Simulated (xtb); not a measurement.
# CH4O2SW (SMILES [CH3][W](=[O])([OH])=[S]) at GFN0-xTB

Aim: the energy change on altering one bond length of CH4O2SW at GFN0-xTB, from 2 runs. 

Program for the calculation: xtb 6.7.1.

3 further runs of the same task are left out: 3 set aside as unsound or not needed.

### 1 The structure to begin with

CH4O2SW has 9 atoms, charge 0, and is taken as a singlet. SMILES: `[CH3][W](=[O])([OH])=[S]`. Geometry: a GFN2-xTB relaxation, a rough one for these elements and not checked as a minimum. This is one conformer, not always the lowest.

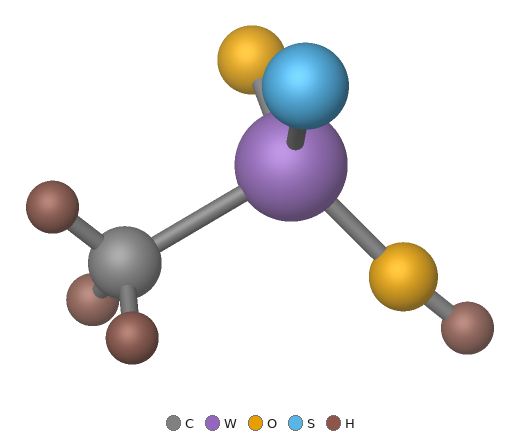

Viewed from a chosen angle; carbon grey, tungsten purple, oxygen amber, sulfur blue, hydrogen brown.

### 2 Energy and forces at GFN0-xTB

Input file .CHRG:

```
0
```

Input file .UHF:

```
0
```

Input file mol.xyz:

```xyz
9

C     -0.37600000    -0.60828000    -1.12503000
W      0.65154000     0.30176000     0.59034000
O      1.93497000    -0.76133000     0.79994000
O     -0.65010000     0.57824000     1.84142000
S      1.39940000     2.14713000    -0.31825000
H     -1.27476000    -0.04123000    -1.43080000
H      0.26990000    -0.66024000    -2.02058000
H     -0.70632000    -1.64388000    -0.93086000
H     -1.24864000     0.68783000     2.59382000
```

Started as:

```console
$ xtb mol.xyz --grad --gfn 0 -P 1 > mol.out 2> xtb.err
```

Standard output:

```text
* xtb version 6.7.1
   ID    Z sym.   atoms
    1    6 C      1
    2   74 W      2
    3    8 O      3, 4
    4   16 S      5
    5    1 H      6-9

           -------------------------------------------------
          |                Calculation Setup                |
           -------------------------------------------------

          program call               : xtb mol.xyz --grad --gfn 0 -P 1
          coordinate file            : mol.xyz
          omp threads                :                     1

           -------------------------------------------------
          |                 G F N 0 - x T B                 |
           -------------------------------------------------

      * Hamiltonian:
        H0-scaling (s, p, d)           2.000000    2.486800    2.270000
        zeta-weighting                 1.000000
      * Dispersion:
        s8                             2.850000
        a1                             0.800000
        a2                             4.600000
        s9                             0.000000
      * Repulsion:
        kExp                           1.500000
        rExp                           1.000000
      * Coulomb:
        alpha                          0.000000
        third order                    atomic
        anisotropic                    false
      * Polar bond correction:
        rad-shift                      0.053700
        strength                      -0.012900
        en-exp                         3.484700
        en-scale                       0.509700

          ...................................................
          :                      SETUP                      :
          :.................................................:
          :  # basis functions                  40          :
          :  # atomic orbitals                  38          :
          :  # shells                           20          :
          :  # electrons                        32          :
          :  electronic temp.          300.0000000     K    :
          :  accuracy                    1.0000000          :
          :  -> integral cutoff          0.2500000E+02      :
          :  -> integral neglect         0.1000000E-07      :
          ...................................................
  Checking positiv definite overlap ...  done.

         #    Occupation            Energy/Eh            Energy/eV
      -------------------------------------------------------------
         1        2.0000           -0.7506327             -20.4258
       ...           ...                  ...                  ...
        10        2.0000           -0.4503921             -12.2558
        11        2.0000           -0.4461224             -12.1396
        12        2.0000           -0.4418326             -12.0229
        13        2.0000           -0.4340703             -11.8117
        14        2.0000           -0.4278437             -11.6422
        15        2.0000           -0.4244735             -11.5505
        16        2.0000           -0.4164939             -11.3334 (HOMO)
        17                         -0.2572322              -6.9996 (LUMO)
        18                         -0.2264347              -6.1616
        19                         -0.1892551              -5.1499
        20                         -0.1725467              -4.6952
        21                         -0.1628661              -4.4318
       ...                                ...                  ...
        38                          2.0778744              56.5418
      -------------------------------------------------------------
                  HL-Gap            0.1592617 Eh            4.3337 eV
             Fermi-level            0.0000000 Eh            0.0000 eV

 EHT (total)                   0 d,  0 h,  0 min,  0.003 sec
 EHT setup                      ...        0 min,  0.000 sec (  2.676%)
 Coordination number            ...        0 min,  0.000 sec (  1.388%)
 EEQ model density              ...        0 min,  0.000 sec (  0.972%)
 D4 Dispersion                  ...        0 min,  0.000 sec (  4.435%)
 Integral evaluation            ...        0 min,  0.001 sec ( 29.507%)
 Cholesky factorization         ...        0 min,  0.000 sec (  1.517%)
 Zeroth order Hamiltonian       ...        0 min,  0.000 sec ( 10.476%)
 Gradient calculation           ...        0 min,  0.001 sec ( 46.354%)

         :::::::::::::::::::::::::::::::::::::::::::::::::::::
         ::                     SUMMARY                     ::
         :::::::::::::::::::::::::::::::::::::::::::::::::::::
         :: total energy             -16.877057327604 Eh    ::
         :: gradient norm              0.074456275117 Eh/a0 ::
         :: HOMO-LUMO gap              4.333731702199 eV    ::
         ::.................................................::
         :: H0 energy                -16.470848066652 Eh    ::
         :: repulsion energy           0.121860853297 Eh    ::
         :: electrostat energy        -0.525553025820 Eh    ::
         :: -> Gsolv                   0.000000000000 Eh    ::
         ::    -> Gsasa                0.000000000000 Eh    ::
         ::    -> Gshift               0.000000000000 Eh    ::
         :: dispersion energy         -0.002517088428 Eh    ::
         :: short-range corr.         -0.000000000000 Eh    ::
         :: add. restraining           0.000000000000 Eh    ::
         :: total charge               0.000000000000 e     ::
         :::::::::::::::::::::::::::::::::::::::::::::::::::::

           -------------------------------------------------
          |                Property Printout                |
           -------------------------------------------------

    * Orbital Energies and Occupations

         #    Occupation            Energy/Eh            Energy/eV
      -------------------------------------------------------------
         1        2.0000           -0.7506327             -20.4258
       ...           ...                  ...                  ...
         4        2.0000           -0.6201533             -16.8752
         5        2.0000           -0.5292123             -14.4006
         6        2.0000           -0.5236684             -14.2497
         7        2.0000           -0.5227121             -14.2237
         8        2.0000           -0.4636568             -12.6167
         9        2.0000           -0.4600461             -12.5185
        10        2.0000           -0.4503921             -12.2558
        11        2.0000           -0.4461224             -12.1396
        12        2.0000           -0.4418326             -12.0229
        13        2.0000           -0.4340703             -11.8117
        14        2.0000           -0.4278437             -11.6422
        15        2.0000           -0.4244735             -11.5505
        16        2.0000           -0.4164939             -11.3334 (HOMO)
        17                         -0.2572322              -6.9996 (LUMO)
        18                         -0.2264347              -6.1616
        19                         -0.1892551              -5.1499
        20                         -0.1725467              -4.6952
        21                         -0.1628661              -4.4318
        22                         -0.1543732              -4.2007
        23                         -0.1495136              -4.0685
        24                         -0.0867680              -2.3611
        25                         -0.0861684              -2.3448
        26                         -0.0174812              -0.4757
        27                         -0.0162695              -0.4427
       ...                                ...                  ...
        38                          2.0778744              56.5418
      -------------------------------------------------------------
                  HL-Gap            0.1592617 Eh            4.3337 eV
             Fermi-level            0.0000000 Eh            0.0000 eV

     #   Z          covCN         q      C6AA      α(0)
     1   6 C        3.685    -0.847    50.305    10.271
     2  74 W        3.523     1.732   298.591    39.686
     3   8 O        0.830    -0.791    31.233     7.498
     4   8 O        1.633    -0.988    36.401     8.160
     5  16 S        0.947    -0.325   152.928    20.920
     6   1 H        0.922     0.239     0.923     1.503
     7   1 H        0.922     0.253     0.867     1.457
     8   1 H        0.923     0.261     0.838     1.431
     9   1 H        0.805     0.467     0.379     0.967

 Mol. C6AA /au·bohr⁶  :       2608.573920
 Mol. C8AA /au·bohr⁸  :     162341.775984
 Mol. α(0) /au        :         91.892845

Wiberg/Mayer (AO) data.
largest (>0.10) Wiberg bond orders for each atom

 ---------------------------------------------------------------------------
     #   Z sym  total        # sym  WBO       # sym  WBO       # sym  WBO
 ---------------------------------------------------------------------------
     1   6 C    3.733 --     7 H    0.972     8 H    0.971     6 H    0.971
                             2 W    0.787
     2  74 W    5.118 --     3 O    1.582     5 S    1.458     4 O    1.234
                             1 C    0.787
     3   8 O    1.700 --     2 W    1.582
     4   8 O    2.307 --     2 W    1.234     9 H    0.966
     5  16 S    1.574 --     2 W    1.458
     6   1 H    0.985 --     1 C    0.971
     7   1 H    0.985 --     1 C    0.972
     8   1 H    0.986 --     1 C    0.971
     9   1 H    0.986 --     4 O    0.966
 ---------------------------------------------------------------------------

Topologies differ in total number of bonds
Writing topology from bond orders to xtbtopo.mol

 dipole moment from electron density (au)
     X       Y       Z
  -3.3388  -1.2309   2.7420  total (Debye):   11.418

           -------------------------------------------------
          | TOTAL ENERGY              -16.877057327604 Eh   |
          | GRADIENT NORM               0.074456275117 Eh/α |
          | HOMO-LUMO GAP               4.333731702199 eV   |
           -------------------------------------------------

------------------------------------------------------------------------
------------------------------------------------------------------------
 total:
 * wall-time:     0 d,  0 h,  0 min,  0.013 sec
 *  cpu-time:     0 d,  0 h,  0 min,  0.013 sec
 * ratio c/w:     1.000 speedup
 SCF:
 * wall-time:     0 d,  0 h,  0 min,  0.003 sec
 *  cpu-time:     0 d,  0 h,  0 min,  0.003 sec
 * ratio c/w:     0.999 speedup
```

Standard error:

```text
normal termination of xtb
```

It took 0.039 s on 1 thread of Intel Xeon Platinum 8488C (Sapphire Rapids), shared host.

[end of part 1 of 2]
